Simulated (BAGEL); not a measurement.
**C2H4BFS (SMILES C=CSBF) at HF/STO-3G (density fitting with qzvpp-jkfit)**

What is the vertical ionisation energy of C2H4BFS at HF/STO-3G (density fitting with qzvpp-jkfit)? 

Program for the calculation: BAGEL 1.2.2.

2 further runs of the same task are left out: 2 that didn't finish.

## Step 1: The molecule

The species is C2H4BFS (9 atoms), meant as a singlet with charge 0. SMILES: `C=CSBF`. Geometry: relaxed at GFN2-xTB. This is one conformer, not always the lowest.

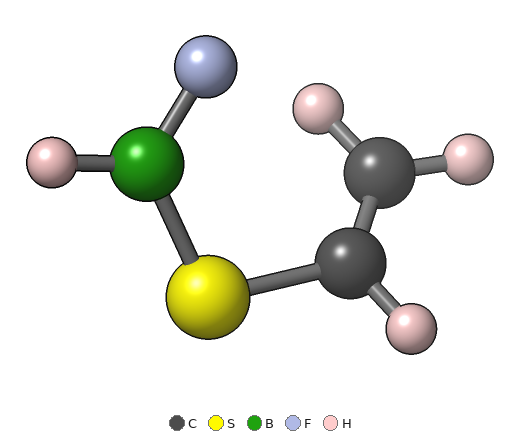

Viewed from a chosen angle; carbon dark grey, sulfur yellow, boron green, fluorine light blue, hydrogen pink.

## Step 2: A single-point energy at HF/STO-3G (density fitting with qzvpp-jkfit)

hf.json

```json
{ "bagel" : [

{
  "title" : "molecule",
  "basis" : "sto-3g",
  "df_basis" : "qzvpp-jkfit",
  "angstrom" : true,
  "geometry" : [
    { "atom" : "C", "xyz" : [    0.314210,   -0.829240,   -1.162870 ] },
    { "atom" : "C", "xyz" : [    0.569340,   -1.004450,    0.118080 ] },
    { "atom" : "S", "xyz" : [   -0.363990,   -0.303720,    1.464740 ] },
    { "atom" : "B", "xyz" : [   -0.715700,    1.364800,    0.981420 ] },
    { "atom" : "F", "xyz" : [   -0.271300,    1.870360,   -0.152360 ] },
    { "atom" : "H", "xyz" : [    0.925250,   -1.300330,   -1.913950 ] },
    { "atom" : "H", "xyz" : [   -0.489450,   -0.208100,   -1.516850 ] },
    { "atom" : "H", "xyz" : [    1.359750,   -1.642070,    0.479810 ] },
    { "atom" : "H", "xyz" : [   -1.328110,    2.052740,    1.701990 ] }
  ]
},
{
  "title" : "hf"
},
{
  "title" : "print",
  "file" : "orbitals.molden",
  "orbitals" : true
}

]}
```

The run is started by

```bash
$ BAGEL_NUM_THREADS=1 BAGEL hf.json > hf.out
```

The log of the run:

```text
* using 1 threads per process

  ===============================================================
  ===============================================================

  *** Geometry ***

  { "atom" : "C", "xyz" : [      0.593771,     -1.567036,     -2.197506 ] },
  { "atom" : "C", "xyz" : [      1.075897,     -1.898135,      0.223139 ] },
  { "atom" : "S", "xyz" : [     -0.687841,     -0.573948,      2.767957 ] },
  { "atom" : "B", "xyz" : [     -1.352477,      2.579098,      1.854615 ] },
  { "atom" : "F", "xyz" : [     -0.512683,      3.534468,     -0.287919 ] },
  { "atom" : "H", "xyz" : [      1.748469,     -2.457268,     -3.616841 ] },
  { "atom" : "H", "xyz" : [     -0.924926,     -0.393252,     -2.866431 ] },
  { "atom" : "H", "xyz" : [      2.569555,     -3.103063,      0.906709 ] },
  { "atom" : "H", "xyz" : [     -2.509764,      3.879116,      3.216295 ] },

  Number of auxiliary basis functions:      502

  Since a DF basis is specified, we compute 2- and 3-index integrals:
    o Being stored without compression. Storage requirement is 0.004 GB

  Number of basis functions:       33
  Number of electrons      :       46

    * METHOD: MOLECULE                             0.19

  *** RHF ***

  === Nuclear Repulsion ===
   200.0857091103

      * DIIS with orbital gradients will be used.

  === RHF iteration (sto-3g) ===
      0       -592.68298950          0.01434993           0.02
      1       -592.75785642          0.00431286           0.02
      2       -592.76407840          0.00103228           0.02
      3       -592.76461449          0.00034974           0.02
      4       -592.76465934          0.00006310           0.02
      5       -592.76466265          0.00001576           0.02
      6       -592.76466286          0.00000402           0.02
      7       -592.76466287          0.00000127           0.02
      8       -592.76466287          0.00000026           0.02
      9       -592.76466287          0.00000008           0.02
     10       -592.76466287          0.00000003           0.02
     11       -592.76466287          0.00000001           0.02
     12       -592.76466287          0.00000000           0.02
    * SCF iteration converged.

    * Permanent dipole moment:
           (   -0.108863,     0.092751,     0.149446) a.u.

    * METHOD: HF                                   0.39

    * METHOD: PRINT                                0.00

  ===============================================================
```

Run time: 0.71 s. Hardware: 1 thread of Arm Neoverse V1, shared host.

## Step 3: The doublet cation, same level

input.json

```json
{ "bagel" : [

{
  "title" : "molecule",
  "basis" : "sto-3g",
  "df_basis" : "qzvpp-jkfit",
  "angstrom" : true,
  "geometry" : [
    { "atom" : "C", "xyz" : [    0.314210,   -0.829240,   -1.162870 ] },
    { "atom" : "C", "xyz" : [    0.569340,   -1.004450,    0.118080 ] },
    { "atom" : "S", "xyz" : [   -0.363990,   -0.303720,    1.464740 ] },
    { "atom" : "B", "xyz" : [   -0.715700,    1.364800,    0.981420 ] },
    { "atom" : "F", "xyz" : [   -0.271300,    1.870360,   -0.152360 ] },
    { "atom" : "H", "xyz" : [    0.925250,   -1.300330,   -1.913950 ] },
    { "atom" : "H", "xyz" : [   -0.489450,   -0.208100,   -1.516850 ] },
    { "atom" : "H", "xyz" : [    1.359750,   -1.642070,    0.479810 ] },
    { "atom" : "H", "xyz" : [   -1.328110,    2.052740,    1.701990 ] }
  ]
},
{ "title" : "uhf", "charge" : 1, "nopen" : 1 },
{ "title" : "print", "file" : "orbitals.molden", "orbitals" : true }

]}
```

The run is started by

```bash
$ BAGEL_NUM_THREADS=1 BAGEL input.json > input.out
```

The log of the run:

```text
* using 1 threads per process

  ===============================================================
  ===============================================================

  *** Geometry ***

  { "atom" : "C", "xyz" : [      0.593771,     -1.567036,     -2.197506 ] },
  { "atom" : "C", "xyz" : [      1.075897,     -1.898135,      0.223139 ] },
  { "atom" : "S", "xyz" : [     -0.687841,     -0.573948,      2.767957 ] },
  { "atom" : "B", "xyz" : [     -1.352477,      2.579098,      1.854615 ] },
  { "atom" : "F", "xyz" : [     -0.512683,      3.534468,     -0.287919 ] },
  { "atom" : "H", "xyz" : [      1.748469,     -2.457268,     -3.616841 ] },
  { "atom" : "H", "xyz" : [     -0.924926,     -0.393252,     -2.866431 ] },
  { "atom" : "H", "xyz" : [      2.569555,     -3.103063,      0.906709 ] },
  { "atom" : "H", "xyz" : [     -2.509764,      3.879116,      3.216295 ] },

  Number of auxiliary basis functions:      502

  Since a DF basis is specified, we compute 2- and 3-index integrals:
    o Being stored without compression. Storage requirement is 0.004 GB

  Number of basis functions:       33
  Number of electrons      :       46

    * METHOD: MOLECULE                             0.19

  *** Open-shell HF ***

  === Nuclear Repulsion ===
   200.0857091103

      * DIIS with orbital gradients will be used.

  === UHF iteration (sto-3g) ===
      0       -592.40006227          0.03340986           0.04
      1       -592.50943407          0.01115566           0.04
      2       -592.52213300          0.00392678           0.04
      3       -592.52584362          0.00210303           0.04
      4       -592.52856788          0.00184587           0.04
      5       -592.53159971          0.00169075           0.04
      6       -592.53634573          0.00316453           0.04
      7       -592.53723771          0.00078428           0.04
      8       -592.53809284          0.00030238           0.04
      9       -592.53825552          0.00023998           0.04
     10       -592.53842570          0.00021881           0.04
     11       -592.53849500          0.00003284           0.04
     12       -592.53849631          0.00001372           0.04
     13       -592.53849650          0.00000753           0.04
     14       -592.53849662          0.00000383           0.04
     15       -592.53849670          0.00000241           0.04
     16       -592.53849673          0.00000099           0.04
     17       -592.53849673          0.00000058           0.04
     18       -592.53849673          0.00000039           0.04
     19       -592.53849674          0.00000015           0.04
     20       -592.53849674          0.00000008           0.04
     21       -592.53849674          0.00000004           0.04
     22       -592.53849674          0.00000002           0.04
     23       -592.53849674          0.00000002           0.04
     24       -592.53849674          0.00000001           0.04
     25       -592.53849674          0.00000001           0.04
    * SCF iteration converged.

    * S^2 (UHF) is 0.9792

    * Permanent dipole moment:
           (    0.058996,     0.489751,    -0.328385) a.u.

    * METHOD: UHF                                  1.22

    * METHOD: PRINT                                0.00

  ===============================================================
```

Wall time 1.6 s (1 thread of Arm Neoverse V1, shared host).

## Step 4: What came out

At HF/STO-3G (density fitting with qzvpp-jkfit):

| quantity | value |
| --- | --- |
| singlet C2H4BFS: total energy | -592.76466 Eh |
| singlet C2H4BFS: dipole moment | 0.53 D |
| singlet C2H4BFS: HOMO energy | -7.25 eV |
| singlet C2H4BFS: LUMO energy | 7.65 eV |
| singlet C2H4BFS: HOMO–LUMO gap | 14.90 eV |
| doublet cation: total energy | -592.53850 Eh |
| doublet cation: ⟨S²⟩ | 0.979 |
| vertical ionisation energy (to the doublet cation) | 6.154 eV |

Removing an electron at fixed nuclei costs 6.15 eV (142 kcal/mol). The negative HOMO energy of the first species, 7.25 eV, lies 1.10 eV above that difference. In a minimal basis such a difference can be off by several eV, whatever the method. ⟨S²⟩ (doublet cation) is 0.98 where a pure doublet has 0.75: the reference is spin-contaminated.
